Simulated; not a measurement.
# Where C sits on Pt(100)

C atoms on one face of a Pt(100) slab of four planes, one for every four atoms of the outermost plane. The atoms were relaxed with PBE. Deeper planes are drawn paler.

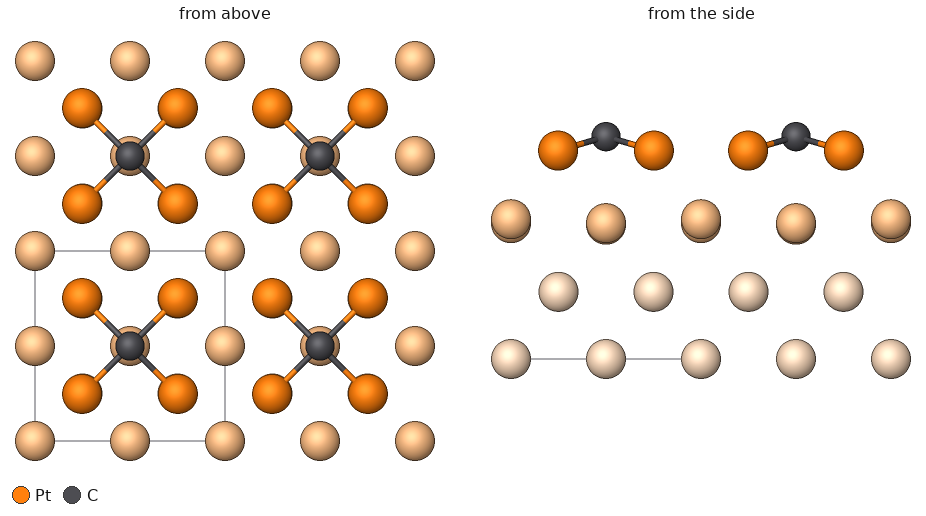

Each C sits in a hollow between four atoms, 0.41 Å above the outermost plane of Pt, with C–Pt distances of 2.02 Å. Whether another site would be lower in energy isn't told by this run.

Run time: 6.4 min on 4 threads of Arm Neoverse N1, shared host (relaxation of atoms and DOS, PBE, Pt16C, 17 atoms, k-mesh 6×6×1, cutoff 420 eV).
